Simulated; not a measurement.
# Bands of SnTe along high-symmetry lines

A single layer of SnTe with a square cell, 3.2 Å from its lowest to its highest nuclei, a = 4.559 Å and b = 4.562 Å in the plane. These bands were computed with PBE and spin–orbit coupling (a plane-wave cutoff of 420 eV and 6 × 6 × 1 k-points). Dots are the computed points. Zero is the top of the valence band.

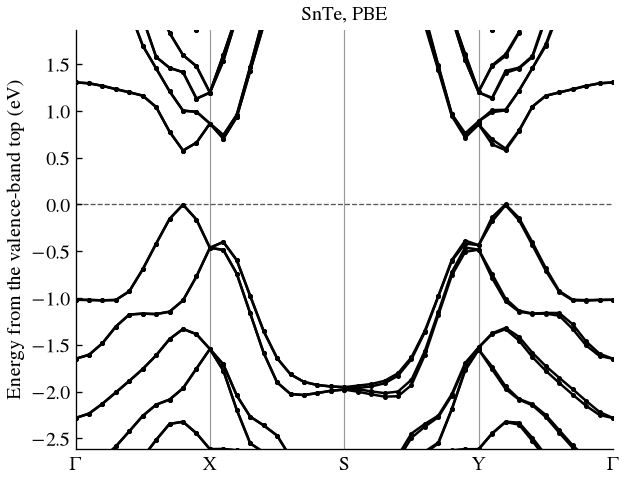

Along this path the valence-band top lies between Y and Γ (about 20 % of the way from Y) and the conduction-band bottom between X and Γ (about 20 % of the way from X). The gap is 0.58 eV, only 3 meV less than the smallest vertical one. Another maximum, between X and Γ (about 20 % of the way from X), lies only 3 meV lower. Another minimum, between Y and Γ (about 20 % of the way from Y), lies only 4 meV higher. Gaps from PBE tend to fall short of measured ones, often by a third or more.

Run time: 12 s on 1 × NVIDIA H100 80GB HBM3 (shared by up to 6 runs) with 3 threads of AMD EPYC 7R13 (Zen 3), shared host (SCF and bands, PBE, spin-orbit, SnTe, 4 atoms, k-mesh 6×6×1, cutoff 420 eV).
